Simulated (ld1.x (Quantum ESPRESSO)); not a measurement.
# Manganese: generating and testing a TM potential

Aim: build the potential from the settings below, then test how well it stands in for the atom: other configurations, scattering, ghost states and the plane-wave cutoff that it needs.

Method: ld1.x (Quantum ESPRESSO) 7.5, PBE, scalar-relativistic.

## Step 1: The design

The settings as typed:

- element: manganese (Mn, Z = 25)
- type: norm-conserving Troullier–Martins (Kleinman–Bylander form)
- frozen core: [Ne]
- valence charge: 15
- reference configuration: 3s2 3p6 3d5 4s2 4p0
- partial waves: 3p (bound): rc 1.05 bohr; 3d (bound): rc 1.75 bohr; 3s (bound): rc 0.75 bohr
- occupied shells without a wave: 4s
- local potential: the s channel
- core correction: a·sin(br)/r model core inside 0.40 bohr

The nodes and maxima of the atom's own shells, from an earlier all-electron run, set the scale for the radii.

All-electron outer shells of the reference configuration (PBE, scalar-relativistic, ld1.x):

```json
{"shell": "2s", "level (eV)": "-743.95", "outermost node (bohr)": "0.08", "outermost maximum (bohr)": "0.23"}
{"shell": "2p", "level (eV)": "-630.19", "outermost node (bohr)": "–", "outermost maximum (bohr)": "0.19"}
{"shell": "3s", "level (eV)": "-85.88", "outermost node (bohr)": "0.34", "outermost maximum (bohr)": "0.74"}
{"shell": "3p", "level (eV)": "-54.59", "outermost node (bohr)": "0.31", "outermost maximum (bohr)": "0.75"}
{"shell": "3d", "level (eV)": "-6.77", "outermost node (bohr)": "–", "outermost maximum (bohr)": "0.76"}
{"shell": "4s", "level (eV)": "-5.11", "outermost node (bohr)": "1.05", "outermost maximum (bohr)": "2.51"}
{"shell": "4p", "level (eV)": "-1.37", "outermost node (bohr)": "1.16", "outermost maximum (bohr)": "3.43"}
```

## Step 2: Generating the potential

The input, Mn.in:

```
 &input
   title='Mn', zed=25., rel=1, dft='PBE', iswitch=3,
   config='[Ar] 3d5 4s2 4p0',
   nld=3, rlderiv=1.90, eminld=-8.0, emaxld=5.0, deld=0.04
 /
 &inputp
   pseudotype=2, tm=.true., lloc=0,
   nlcc=.true., rcore=0.40,
   file_pseudopw='Mn.UPF', file_wfcaegen='ae.wfc', file_wfcncgen='nc.wfc', file_beta='beta', file_chi='chi'
 /
3
3P  2  1   6.00   0.00  1.05  1.05  0.0
3D  3  2   5.00   0.00  1.75  1.75  0.0
3S  1  0   2.00   0.00  0.75  0.75  0.0
 &test
   configts(1)='3s2 3p6 3d5 4s2 4p0'
 /
```

On the command line:

```bash
$ ld1.x < Mn.in > Mn.out
```

The output, Mn.out (without the banner and most projector matrices):

```text
     Program LD1 v.7.5
     --------------------------- All-electron run ----------------------------

     Mn
     scalar relativistic calculation

     atomic number is 25.00
     dft =PBE   lsd =0 sic =0 latt =0  beta=0.20 tr2=1.0E-14
     Exchange-correlation= PBE
                           (   1   4   3   4   0   0   0)
     mesh =1187 r(mesh) = 100.09544 a.u. xmin = -7.00 dx = 0.01250
     1 Ry =  13.60569312 eV, c = 137.03599908

     n l     nl                  e(Ry)          e(Ha)          e(eV)
     1 0     1S 1( 2.00)      -472.5632      -236.2816     -6429.5493
     2 0     2S 1( 2.00)       -54.6792       -27.3396      -743.9485
     2 1     2P 1( 6.00)       -46.3180       -23.1590      -630.1890
     3 0     3S 1( 2.00)        -6.3120        -3.1560       -85.8792
     3 1     3P 1( 6.00)        -4.0125        -2.0063       -54.5931
     3 2     3D 1( 5.00)        -0.4977        -0.2488        -6.7709
     4 0     4S 1( 2.00)        -0.3753        -0.1877        -5.1069
     4 1     4P 1( 0.00)        -0.1007        -0.0504        -1.3704

     final scf error:  4.0E-15 reached in  30 iterations

     Etot =   -2316.594182 Ry,   -1158.297091 Ha,  -31518.869530 eV

     Ekin =    2342.158424 Ry,    1171.079212 Ha,   31866.688766 eV
     Encl =   -5530.002709 Ry,   -2765.001355 Ha,  -75239.519833 eV
     Eh   =     975.096519 Ry,     487.548260 Ha,   13266.864008 eV
     Exc  =    -103.846416 Ry,     -51.923208 Ha,   -1412.902472 eV

     normalization and overlap integrals

     s(1S/1S) =  1.000000  <r> =   0.0609  <r2> =    0.0050  r(max) =   0.0400
     s(2S/2S) =  1.000000  <r> =   0.2794  <r2> =    0.0922  r(max) =   0.2331
     s(2P/2P) =  1.000000  <r> =   0.2471  <r2> =    0.0751  r(max) =   0.1885
     s(3S/3S) =  1.000000  <r> =   0.8515  <r2> =    0.8370  r(max) =   0.7361
     s(3P/3P) =  1.000000  <r> =   0.9042  <r2> =    0.9647  r(max) =   0.7547
     s(3D/3D) =  1.000000  <r> =   1.2233  <r2> =    2.0288  r(max) =   0.7642
     s(4S/4S) =  1.000000  <r> =   3.0940  <r2> =   11.1372  r(max) =   2.5058
     s(4P/4P) =  1.000000  <r> =   4.5354  <r2> =   24.7127  r(max) =   3.4251

     ------------------------ End of All-electron run ------------------------

     --------------------- Generating NC pseudopotential ---------------------

      Generating local pot.: lloc=0, matching radius rcloc =   0.7500

      Computing core charge for nlcc:

       r > 0.40 : true rho core
       r < 0.40 : rho core = a sin(br)/r    a=  46.24  b=   6.49

      Integrated core pseudo-charge :   5.92

      Wfc   3P  rcut= 1.058  Using Troullier-Martins method

      Wfc   3D  rcut= 1.744  Using Troullier-Martins method

     ------------------- End of pseudopotential generation -------------------

     [... the all-electron block is printed once more ...]


     Computing logarithmic derivative in   1.89154
     Computing logarithmic derivative in   1.89154
     Computing the partial wave expansion
       no projector for channel:   0
     R is outside the sphere for l=    1 j= 0.00
     R is outside the sphere for l=    2 j= 0.00

     ---------------------- Testing the pseudopotential ----------------------

     Mn
     scalar relativistic calculation

     atomic number is 25.00   valence charge is 15.00
     dft =PBE   lsd =0 sic =0 latt =0  beta=0.20 tr2=1.0E-14
     mesh =1187 r(mesh) = 100.09544 xmin = -7.00 dx = 0.01250

     n l     nl             e AE (Ry)        e PS (Ry)    De AE-PS (Ry)
     1 0     3S   1( 2.00)       -6.31200       -6.31220        0.00020
     2 1     3P   1( 6.00)       -4.01252       -4.01258        0.00006
     3 2     3D   1( 5.00)       -0.49765       -0.49766        0.00000
     2 0     4S   1( 2.00)       -0.37535       -0.37816        0.00281
     3 1     4P   1( 0.00)       -0.10072       -0.10114        0.00042

     eps = 7.3E-15  iter = 17

     Etot =   -2316.594182 Ry,   -1158.297091 Ha,  -31518.869530 eV
     Etotps =  -219.555793 Ry,    -109.777897 Ha,   -2987.208744 eV

     Ekin =      96.215656 Ry,      48.107828 Ha,    1309.080683 eV
     Encl =    -424.759766 Ry,    -212.379883 Ha,   -5779.151031 eV
     Ehrt =     171.609732 Ry,      85.804866 Ha,    2334.869357 eV
     Ecxc =     -38.273797 Ry,     -19.136899 Ha,    -520.741542 eV
     (Ecc =     -14.075228 Ry,      -7.037614 Ha,    -191.503227 eV)
     Epseu=     -24.347617 Ry,     -12.173809 Ha,    -331.266212 eV

     ---------------------- End of pseudopotential test ----------------------
```

Wall time 2.6 s (1 thread, shared host). (Generation and the later configuration tests together.)

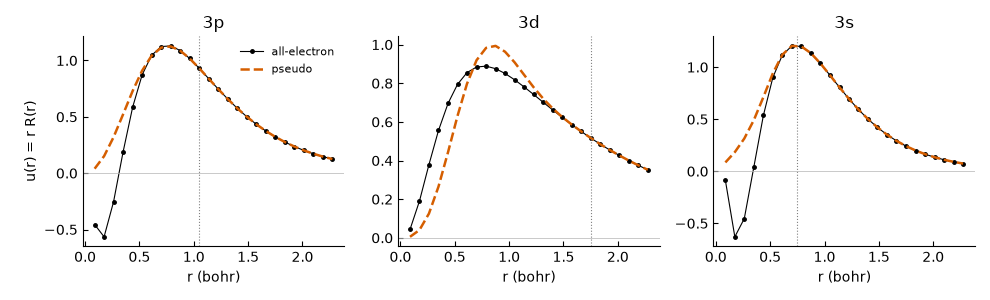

All-electron and pseudo partial waves (3p, 3d, 3s), with the matching radii dotted. The curves join 26 sampled radii, too few to resolve the innermost nodes.

(Part 1 of 2 ends here.)
